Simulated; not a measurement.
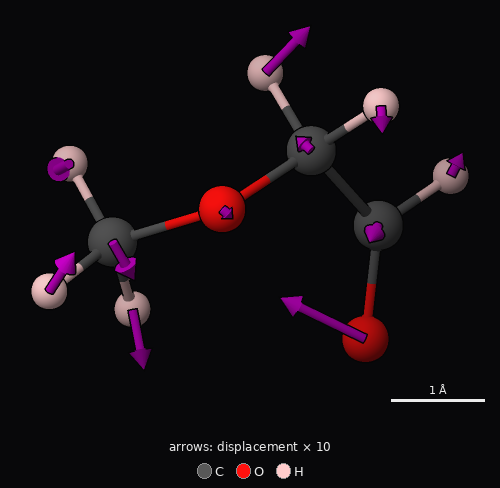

This is a relaxation of C₃H₆O₂ (coarse preliminary run). The starting structure is drawn; purple arrows show the displacements, 10 times their true length. The two geometries are superimposed by the best rigid fit.

The picture is a ball-and-stick view, seen at a tilt.

The start comes from a force field.

These are results of an electronic-structure code, RKS PBE-D4/def2-SVP, not measurements.

Input
```yaml
crystal:
  periodic: [false, false, false]
  atoms:
    - {symbol: C, position_ang: [0.501300, 1.420000, 0.473600]}
    - {symbol: O, position_ang: [1.045400, 0.320000, -0.219300]}
    - {symbol: C, position_ang: [0.114600, -0.563300, -0.772500]}
    - {symbol: C, position_ang: [-0.706100, -1.436200, 0.157600]}
    - {symbol: O, position_ang: [-0.620300, -1.492400, 1.416400]}
    - {symbol: H, position_ang: [1.317800, 2.038000, 0.911800]}
    - {symbol: H, position_ang: [-0.137300, 1.992900, -0.153700]}
    - {symbol: H, position_ang: [-0.107700, 1.070500, 1.344300]}
    - {symbol: H, position_ang: [-0.654800, 0.037700, -1.352900]}
    - {symbol: H, position_ang: [0.620200, -1.217100, -1.519200]}
    - {symbol: H, position_ang: [-1.359800, -2.147900, -0.338500]}
basis:
  gaussian: {orbitals: def2-SVP}
hamiltonian: {xc: pbe, dispersion: d4}
relax: {f_tol: 0.03, max_steps: 200}
```

Launched with:
```bash
dft run in.yaml --threads 4 --pin off --events-out ev --progress --plain --max-ram 10444MiB
```

Which element moves most?

Oxygen: up to 0.11 Å, against 0.07 Å for hydrogen.

What did the optimiser do to the structure, and how much energy did it gain?

O5 moves most after the best rigid fit: 0.11 Å. Largest moves by element: O 0.11 Å, H 0.07 Å, C 0.06 Å. Among the contacts that change: C1–H7 1.063 → 1.118 Å, C4–H11 1.086 → 1.139 Å, C4–O5 1.263 → 1.212 Å, C3–H9 1.136 → 1.127 Å. Among the angles between lasting bonds that change: O2–C3–H9 108.6° → 113.3°, O5–C4–H11 117.8° → 121.7°, H6–C1–H7 111.9° → 108.4°. Over 5 accepted moves (6 points after the start) the energy falls by 0.260 eV. Largest force component: 4 eV/Å at the start, 0.03 eV/Å at the end. The line search rejected the trial step at point 3 of the run, counted from 0.

Run time: the run behind this (11 atoms in its input) needed 4.7 s of wall time on 4 threads of Intel Xeon Platinum 8581C. The host was shared, so the time is rough. The program was a development build.
